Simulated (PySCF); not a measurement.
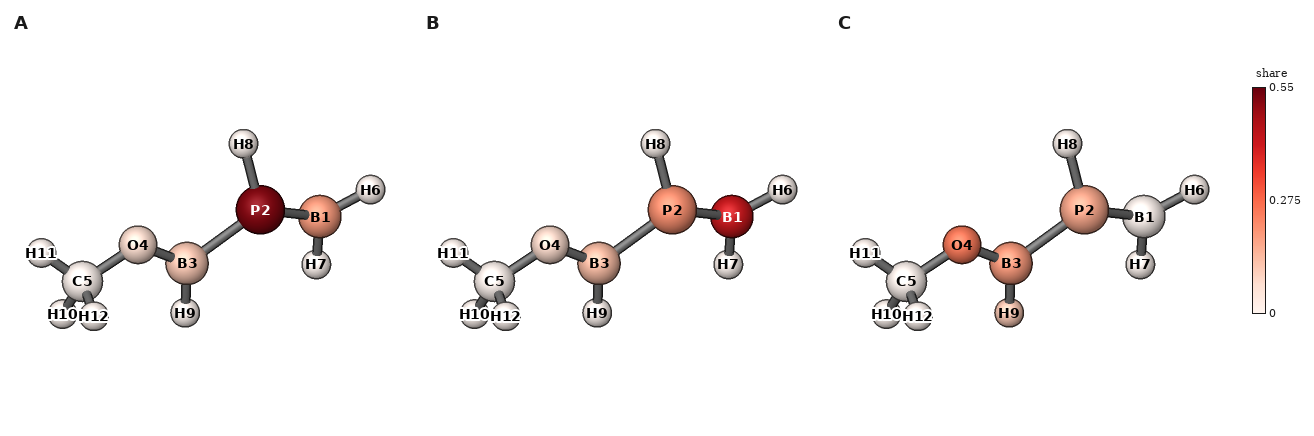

Each panel colours the atoms by their Löwdin share in one orbital (up to four of the largest shares; other atoms are shown as zero). Geometry: a frame of a GFN2-xTB molecular-dynamics simulation, not a minimum. Level of theory: PBE0/def2-SVPD (PySCF 2.14.0).

> The panels show the HOMO−1, HOMO, LUMO, in some order. Which is which?

A: HOMO, −7.04 eV; P2 0.51, B1 0.19, B3 0.11, O4 0.07
B: LUMO, −1.70 eV; B1 0.41, P2 0.21, B3 0.13, O4 0.07
C: HOMO−1, −8.88 eV; O4 0.24, B3 0.19, P2 0.17, H9 0.11

Time and hardware: the TDDFT PBE0/def2-SVPD run behind this (12 atoms in its input) took 29 s (wall time) on one thread (processor not recorded).
